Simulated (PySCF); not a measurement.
**H2SO2 (SMILES O=[SH2]=O) at 5 levels**

Aim: a comparison of 5 runs (PBE0/STO-3G, r2SCAN/STO-3G, BCCD(T)/STO-3G, CCSDT(Q)/STO-3G, FCI/STO-3G) of H2SO2. The job is set up through a Python script.

The results are computed with PySCF 2.14.0.

8 further runs of the same task are left out: 8 set aside as unsound or not needed.

## (1) The molecule

The species is H2SO2 (5 atoms), meant as a singlet with charge 0. SMILES: `O=[SH2]=O`. The S2–H4 distance was set to 3.078 Å, away from the relaxed value. At this shape a bond of the SMILES string is far longer than usual.

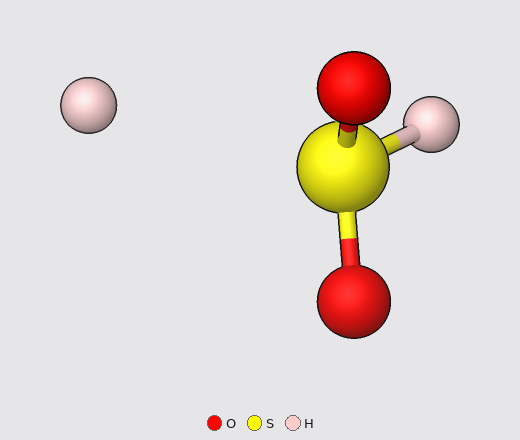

Viewed from a chosen angle; oxygen red, sulfur yellow, hydrogen pink.

## (2) The energy at PBE0/STO-3G (run 1)

run.py

```python
from pyscf import gto, dft

molecule = gto.Mole()
molecule.atom = '''
O   -0.299922   1.269468   2.209408
S    0.699898   0.979508   1.236248
O    1.955898   0.417368   1.606718
H   -0.558620  -0.842170  -0.901330
H    0.948618   2.150418   0.512788
'''
molecule.max_memory = 1860
molecule.verbose = 4
molecule.basis = 'sto-3g'
molecule.charge = 0
molecule.build()

calc0 = dft.RKS(molecule)
calc0.xc = 'pbe0'
calc0.grids.level = 5
calc0.conv_tol = 1e-10
calc0.kernel()
if not calc0.converged:
    calc0 = calc0.newton().run(calc0.mo_coeff, calc0.mo_occ)

e_final = calc0.e_tot
print(f'total energy: {e_final:.8f} hartree')
```

Started as:

```sh
$ OMP_NUM_THREADS=1 python run.py
```

The program printed:

```text
PySCF version 2.14.0

[... 98 lines left out ...]
converged SCF energy = -542.532038773754
total energy: -542.53203877 hartree
```

It took 6.3 s on 1 thread of Arm Neoverse V1, shared host; peak memory 0.21 GiB.

## (3) The energy at r2SCAN/STO-3G (run 2)

run.py

```python
from pyscf import gto, dft

mol = gto.M(
    atom='''
O     -0.299922     1.269468     2.209408
S      0.699898     0.979508     1.236248
O      1.955898     0.417368     1.606718
H     -0.558620    -0.842170    -0.901330
H      0.948618     2.150418     0.512788
''',
    spin=0,
    basis='sto-3g',
    max_memory=1860,
    verbose=4,
)

mf = dft.RKS(mol)
mf.xc = 'r2scan'
mf.conv_tol = 1e-10
mf.grids.level = 5
mf.kernel()
if not mf.converged:
    mf = mf.newton().run(mf.mo_coeff, mf.mo_occ)

energy = mf.e_tot
print('E(%s) = %.9f' % ('R2SCAN', energy))
```

Started as:

```sh
$ OMP_NUM_THREADS=1 python run.py
```

The program printed:

```text
PySCF version 2.14.0

[... 95 lines left out ...]
SCF not converged.
SCF energy = -542.748701538646
[... 57 lines left out ...]
converged SCF energy = -542.774446684368
E(R2SCAN) = -542.774446684
```

Run time: 25 s. Hardware: 1 thread of Arm Neoverse V1, shared host; peak memory 0.27 GiB.

Runs 3 to 4 aren't shown in full; the table further down has their settings and results.

## (4) The energy at FCI/STO-3G (run 5)

mol.xyz

```xyz
5

O     -0.299922     1.269468     2.209408
S      0.699898     0.979508     1.236248
O      1.955898     0.417368     1.606718
H     -0.558620    -0.842170    -0.901330
H      0.948618     2.150418     0.512788
```

run.py

```python
from pyscf import gto, mcscf
from pyscf import fci

system = gto.M(
    atom='mol.xyz',
    charge=0,
    verbose=3,
    spin=0,
    basis='sto-3g',
    max_memory=1860,
)

hf = system.RHF()
hf.conv_tol = 1e-10
hf.kernel()
if not hf.converged:
    hf = hf.newton().run(hf.mo_coeff, hf.mo_occ)

cas = mcscf.CASCI(hf, hf.mo_coeff.shape[-1] - 7, (system.nelec[0] - 7, system.nelec[1] - 7))  # full CI above the frozen core
cas.fcisolver = fci.direct_spin0.FCI(system)  # even spin states alone
cas.kernel()
print('<S^2> = %.4f' % cas.fcisolver.spin_square(cas.ci, cas.ncas, cas.nelecas)[0])
etot = cas.e_tot
print('E(%s) = %.9f' % ('FCI', etot))
```

Started as:

```sh
$ OMP_NUM_THREADS=1 python run.py
```

The program printed:

```text
converged SCF energy = -541.341625398347
CASCI E = -541.705639973190  E(CI) = -83.7027016006717  S^2 = 0.0000000
<S^2> = 0.0000
E(FCI) = -541.705639973
```

Run time: 40 s. Hardware: 1 thread of Arm Neoverse V1, shared host; peak memory 0.34 GiB.

## (5) The series

| run | level | integration grid | frozen core orbitals | energy (Eh) | dipole moment (D) of the reference | HOMO energy (eV) | LUMO energy (eV) | wall time |
| --- | --- | --- | --- | --- | --- | --- | --- | --- |
| 1 | PBE0/STO-3G | 5 | – | -542.532039 | 2.11 | -2.68 | -1.01 | 6.3 s |
| 2 | r2SCAN/STO-3G | 5 | – | -542.774447 | 2.14 | -2.12 | -1.53 | 25 s |
| 3 | BCCD(T)/STO-3G | – | 7 | -541.721312 | – | – | – | 1.6 s |
| 4 | CCSDT(Q)/STO-3G | – | 7 | -541.708472 | 2.44 | -4.26 | 0.83 | 5.1 s |
| 5 | FCI/STO-3G | – | 7 | -541.705640 | 2.44 | -4.26 | 0.83 | 40 s |

## (6) What came out

| quantity | value |
| --- | --- |
| run 5: total energy | -541.70564 Eh |
| run 5: dipole moment (Hartree–Fock density) | 2.44 D |
| run 5: HOMO energy (Hartree–Fock orbitals) | -4.26 eV |
| run 5: LUMO energy (Hartree–Fock orbitals) | 0.83 eV |
| run 5: HOMO–LUMO gap (Hartree–Fock orbitals) | 5.09 eV |
| run 5: correlation energy (7 core orbitals frozen) | -364.0 mEh |

Against full CI in this basis: BCCD(T) -15.7 mEh; CCSDT(Q) -2.8 mEh. Totals of different functionals can't be ranked against each other. In runs 1, 2, 3, 4, 5 the basis is minimal, so the values are rough. In runs 1, 2 a closed-shell determinant meets a far-stretched bond, which it describes badly. All runs together took 78 s, the longest 40 s.
